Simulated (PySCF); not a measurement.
## Run report: C6H4F2, excited-state calculation

System: C6H4F2, SMILES C#CC#CCC(F)F.
Method: TDDFT PBE0/def2-SVPD, vertical, gas phase, core orbitals frozen in the response (PySCF 2.14.0).

The geometry comes from this level: GFN2-xTB. It belongs to a series of runs on one base structure; here: PBE0/def2-SVPD; 25 states.

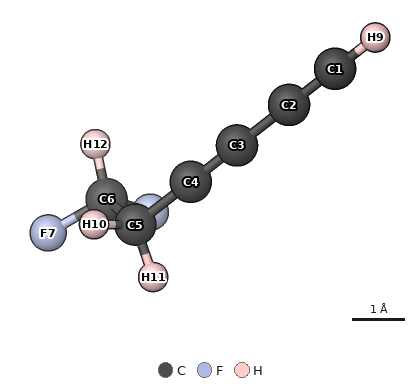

Figure 1. The input geometry (ball-and-stick view, seen at a tilt; atoms are numbered from 1 in the order of the input). Bond lengths as drawn: C–C 1.20 to 1.53 Å, C–F 1.35 to 1.36 Å and C–H 1.05 to 1.10 Å.

The input:
```
{"job": {"kind": "uv", "xc": "PBE0", "basis": "def2-SVPD", "nstates": 25, "ntriplets": 2, "tda": false}, "charge": 0, "multiplicity": 1}
C      3.818071     0.615650     0.529175
C      2.684473     0.292295     0.284264
C      1.402977    -0.068971     0.011516
C      0.271981    -0.408152    -0.233787
C     -1.093467    -0.785242    -0.518007
C     -2.069595     0.284988    -0.034328
F     -3.343586    -0.174528    -0.112879
F     -2.017071     1.383589    -0.822673
H      4.806082     0.896019     0.739095
H     -1.339835    -1.723250    -0.011577
H     -1.230349    -0.918747    -1.595599
H     -1.888482     0.605665     1.003549
```

The first line tells a small driver script what to run in PySCF; the rest is the geometry in Å.

Run as:
```bash
OMP_NUM_THREADS=1 python <driver script> task.json out
```

What the program printed:
```
coarse grid: 11168 points
cycle   1  E = -429.6792655630  dE =  1.220e+00  |g| = 6.719e-01  |ddm| = 1.876e+01
cycle   2  E = -429.6040962984  dE =  7.517e-02  |g| = 9.531e-01  |ddm| = 4.758e+00
cycle   3  E = -429.7613550104  dE = -1.573e-01  |g| = 1.531e-01  |ddm| = 1.555e+00
cycle   4  E = -429.7653120852  dE = -3.957e-03  |g| = 8.645e-02  |ddm| = 4.370e-01
cycle   5  E = -429.7671988477  dE = -1.887e-03  |g| = 1.659e-02  |ddm| = 1.925e-01
cycle   6  E = -429.7672657276  dE = -6.688e-05  |g| = 3.951e-03  |ddm| = 1.021e-01
cycle   7  E = -429.7672681517  dE = -2.424e-06  |g| = 2.498e-03  |ddm| = 1.527e-02
final grid: 111944 points
cycle   8  E = -429.8312320482  dE = -2.478e-05  |g| = 8.328e-03  |ddm| = 3.341e-01
cycle   9  E = -429.8311916149  dE =  4.043e-05  |g| = 1.531e-02  |ddm| = 6.002e-02
cycle  10  E = -429.8312465847  dE = -5.497e-05  |g| = 2.537e-03  |ddm| = 2.697e-02
cycle  11  E = -429.8312482299  dE = -1.645e-06  |g| = 4.315e-04  |ddm| = 5.646e-03
cycle  12  E = -429.8312482628  dE = -3.282e-08  |g| = 1.052e-04  |ddm| = 1.661e-03
cycle  13  E = -429.8312482641  dE = -1.310e-09  |g| = 5.883e-05  |ddm| = 4.325e-04
cycle  14  E = -429.8312482649  dE = -8.257e-10  |g| = 2.112e-05  |ddm| = 1.864e-04
```

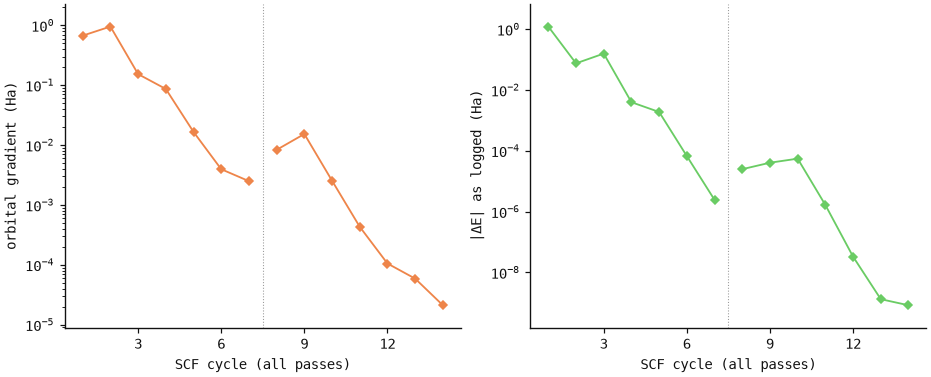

Figure 2. Convergence of the self-consistent field: orbital gradient and size of the energy change against the SCF cycle. The dotted line marks the change from a coarse to the final integration grid. The first 7 cycles use a coarse grid, the final grid takes over at cycle 8, and the field converges after 14 cycles in all.

```
converged SCF energy = -429.8312482649

Static polarisability (au): isotropic 77.511, principal 49.361 51.561 131.611

Singlet excitations
state   eV       nm        f      main configurations
  1   4.7591    260.5   0.00003   H->L 0.77, H-1->L+1 0.20
  2   4.9897    248.5   0.00068   H-1->L 0.51, H->L+1 0.48
  3   5.0141    247.3   0.00025   H-1->L+1 0.78, H->L 0.21
  4   7.0941    174.8   0.00015   H->L+2 0.93
  5   7.1417    173.6   0.05497   H-1->L+2 0.91
  6   7.2744    170.4   0.00003   H-3->L 0.60, H-2->L+1 0.23, H-4->L+1 0.09
  7   7.5341    164.6   0.07752   H-2->L 0.44, H-3->L+1 0.40, H-4->L 0.09
  8   7.5520    164.2   0.00197   H-2->L+1 0.49, H-3->L 0.33, H-4->L+1 0.14
  9   7.7082    160.8   1.59541   H->L+1 0.31, H-1->L 0.30, H-1->L+3 0.19
 10   7.8035    158.9   0.04060   H->L+3 0.77, H->L+4 0.13
 11   7.8853    157.2   0.37274   H-1->L+3 0.59, H-1->L+4 0.16
 12   8.0310    154.4   0.00995   H->L+4 0.83, H->L+3 0.13
 13   8.0665    153.7   0.06198   H-1->L+4 0.81, H-1->L+3 0.13
 14   8.2840    149.7   0.01109   H->L+5 0.93
 15   8.3297    148.8   0.01457   H-1->L+5 0.92
 16   8.4854    146.1   0.19288   H-2->L 0.38, H-4->L 0.36, H-3->L+1 0.08
 17   8.5490    145.0   0.00067   H-4->L+1 0.72, H-2->L+1 0.26
 18   8.7890    141.1   0.01570   H-1->L+7 0.44, H-1->L+6 0.32, H->L+7 0.09
 19   8.8005    140.9   0.03309   H->L+7 0.43, H->L+6 0.26, H-1->L+6 0.10
 20   8.9249    138.9   0.00104   H->L+6 0.62, H->L+7 0.21
 21   8.9679    138.3   0.00695   H-1->L+6 0.45, H-1->L+7 0.37
 22   9.0062    137.7   0.01898   H->L+8 0.36, H->L+7 0.13, H-4->L 0.13
 23   9.0898    136.4   0.03607   H-1->L+8 0.70, H->L+8 0.14
 24   9.1482    135.5   0.03362   H->L+8 0.34, H-1->L+8 0.19, H-1->L+9 0.16
 25   9.2975    133.4   0.00635   H->L+9 0.62, H->L+10 0.24

Triplet excitations (Tamm-Dancoff, eV): 3.8048 4.2125
```

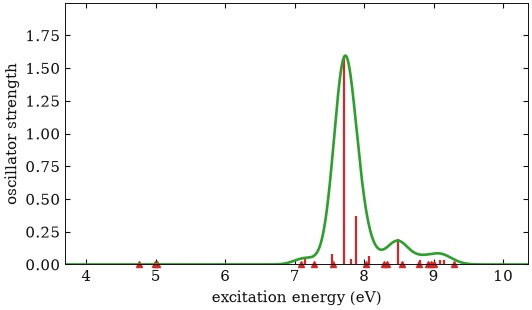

Figure 3. Computed excitations as sticks (degenerate states added up, dark ones marked on the axis), with a Gaussian envelope of 0.35 eV full width at half maximum, scaled to the tallest. Of the 25 states the lowest lies at 4.76 eV (f = 0.000); the strongest line is at 7.71 eV, or 161 nm (f = 1.595).

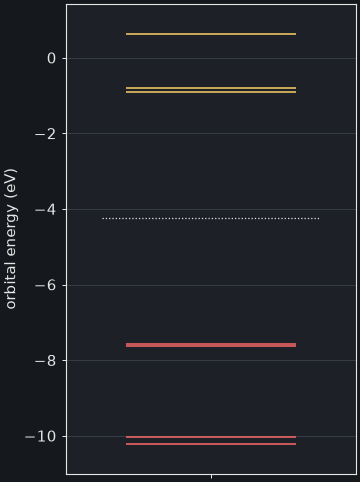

Figure 4. Orbital energies near the frontier; the dotted line parts filled from empty levels, and levels within 0.02 eV of each other stand side by side. Highest filled −7.57 eV, lowest empty −0.91 eV, 6.66 eV apart.

Results in brief:

```tsv
quantity	value
outcome	converged
total energy	−429.831248 hartree
HOMO	−7.57 eV
LUMO	−0.91 eV
dipole moment	1.75 D
mean polarisability	77.51 a.u.
lowest singlet excitation	4.76 eV
hardware	1 CPU thread, shared host
wall time	41 s
peak memory	0.86 GiB
```

Settings chosen away from the usual ones: PBE0/def2-SVPD; 25 states.

Hardware used: one thread of Arm Neoverse V1. The machine was shared with other jobs.
